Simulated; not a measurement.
# Frequency calculation, with input and output: GeH$_{5}$SCl

GeH$_{5}$SCl, computed with RKS PBE/def2-SVP.

It belongs to a series of runs on one base structure; here: vibrations at the highest image of the band.

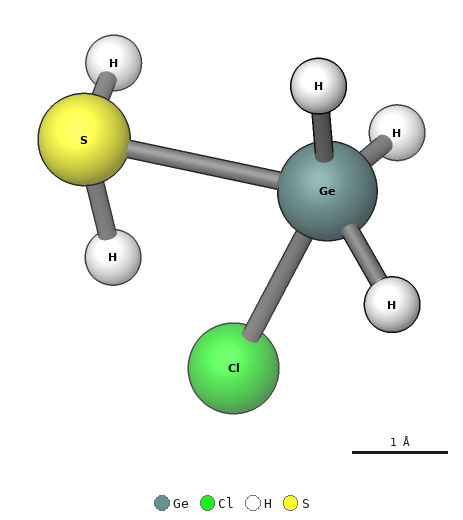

Figure 1. The structure as given in the input (ball-and-stick view, seen at a tilt). Sticks mark near contacts.

Input:
```yaml
crystal:
  periodic: [false, false, false]
  atoms:
    - { symbol: Ge, position_ang: [-0.178088, 0.045229, -0.159366] }
    - { symbol: Cl, position_ang: [-0.00077, -0.795222, 2.296671] }
    - { symbol: H, position_ang: [1.229797, 0.620747, 0.133411] }
    - { symbol: H, position_ang: [-0.745898, 0.971018, -1.289287] }
    - { symbol: H, position_ang: [-0.253026, -1.413837, -0.663371] }
    - { symbol: S, position_ang: [-2.497956, 0.520192, 1.010905] }
    - { symbol: H, position_ang: [-2.981495, -0.669567, 0.553556] }
    - { symbol: H, position_ang: [-1.622663, -0.151362, 2.019381] }
basis:
  gaussian: { orbitals: def2-SVP }
hamiltonian:
  xc: pbe
phonons: {}
```

Machine: 2 threads of AMD EPYC (Zen 3), 32 GiB of memory available, shared host.

Launch command:
```bash
dft run input.yaml --threads 2 --pin off --max-ram 3072MiB --backend cpu --events-out ev --progress --plain --runs-dir out
```

What the program printed:
```
Engine: dft, x86_64-unknown-linux-gnu
Functional definition: PBE
  parameter kappa = 0.804
  parameter beta = 0.06672455060314922
  exchange = pbe_x(kappa = kappa, mu = beta*pi^2/3)
  correlation = pbe_c(beta = beta)
1041 factors; their error is unknown
mean field evaluation 1: about -79922.8785 eV, gradient 2.6e1 eV
mean field evaluation 2: about -79921.2326 eV, gradient 3.7e1 eV
mean field evaluation 4: about -79924.1038 eV, gradient 2.9e0 eV
mean field evaluation 8: about -79924.1275 eV, gradient 4.5e-2 eV
mean field evaluation 16: about -79924.0635 eV, gradient 3.5e-5 eV
mean field -79924.06350177 eV, -2937.1551592139 hartree, gradient 3.5e-5 eV, S^2 0.000000; 0 other end points of the search recorded, 0 dependent functions left out
the calculation of the forces begins
reference -79924.06353357 eV, -2937.1551603828 hartree; 35, 35 occupied and 58, 58 virtual orbitals, 1041 factors
these checks for a lower state are left out or cut short: stability, starts, cluster_reference, orbital_swaps, neighbouring_geometries, increment
1041 factors; their error is unknown
mean field -79924.06344188 eV, -2937.1551570133 hartree, gradient 1.8e-6 eV, S^2 0.000000; 0 other end points of the search recorded, 0 dependent functions left out
[... from here on the field's lines of each further geometry are left out, up to the last ...]
the calculation of the forces begins
reference -79924.06352162 eV, -2937.1551599436 hartree; 35, 35 occupied and 58, 58 virtual orbitals, 1041 factors
these checks for a lower state are left out or cut short: stability, starts, cluster_reference, orbital_swaps, neighbouring_geometries, increment
1041 factors; their error is unknown
mean field -79924.06347457 eV, -2937.1551582146 hartree, gradient 1.1e-6 eV, S^2 0.000000; 0 other end points of the search recorded, 0 dependent functions left out
the calculation of the forces begins
reference -79924.06350637 eV, -2937.1551593833 hartree; 35, 35 occupied and 58, 58 virtual orbitals, 1041 factors
WARN: phonons: modes at or below zero, which the zero-point energy, F, S and C_V leave out: 1, the lowest at -341.29 cm⁻¹. A minimum has none, and a first-order saddle one
Total energy: -79924.06353357 eV, -2937.1551603828 hartree
Atom 0 at    -0.178088     0.045229    -0.159366 Å, force     0.000965    -0.005484     0.001532 eV/Å
Atom 1 at    -0.000770    -0.795222     2.296671 Å, force     0.001801    -0.006202    -0.002533 eV/Å
Atom 2 at     1.229797     0.620747     0.133411 Å, force    -0.000495     0.003784     0.002608 eV/Å
Atom 3 at    -0.745898     0.971018    -1.289287 Å, force    -0.001577    -0.000610    -0.005370 eV/Å
Atom 4 at    -0.253026    -1.413837    -0.663371 Å, force     0.002173     0.001500     0.000118 eV/Å
Atom 5 at    -2.497956     0.520192     1.010905 Å, force    -0.000783     0.005753     0.002717 eV/Å
Atom 6 at    -2.981495    -0.669567     0.553556 Å, force    -0.001346    -0.003688    -0.002108 eV/Å
Atom 7 at    -1.622663    -0.151362     2.019381 Å, force    -0.000737     0.004946     0.003036 eV/Å
Dipole moment:    -0.338018     0.023711    -0.400900 e Å
Vibrations: -341.29 76.05 199.79 239.27 297.30 461.16 521.55 559.22 726.07 775.02 844.41 923.87 1052.94 1431.77 2003.07 2074.00 2117.83 2619.54 cm⁻¹, zero-point energy 1.049083 eV
```

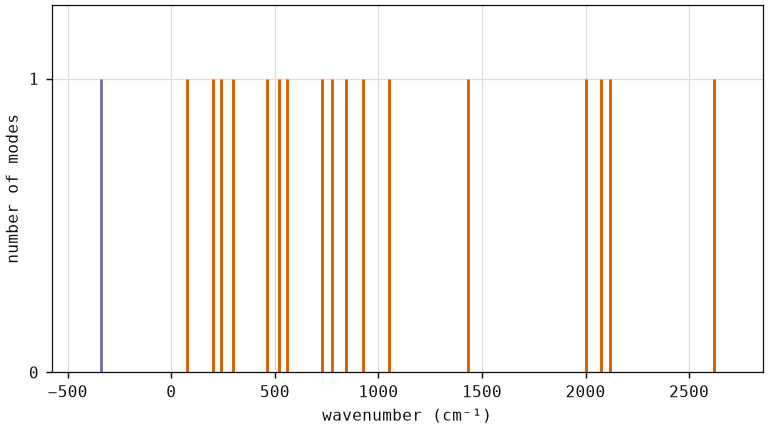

Figure 2. Harmonic vibrational wavenumbers from the force constants; neighbouring modes closer than 13 cm⁻¹ are counted in one stick, and imaginary ones are drawn at negative wavenumbers. 18 modes from 341i to 2620 cm⁻¹, 1 imaginary beyond 8i (341i cm⁻¹): a first-order saddle point, if the geometry is stationary.

Summary:

```csv
quantity,value
outcome,converged
total energy,−79924.0635 eV
mean-field energy,−79924.0635 eV
largest force (length of the vector),0.007 eV/Å
wall time,32 s (CPU time 61 s)
peak memory,0.15 GiB
```
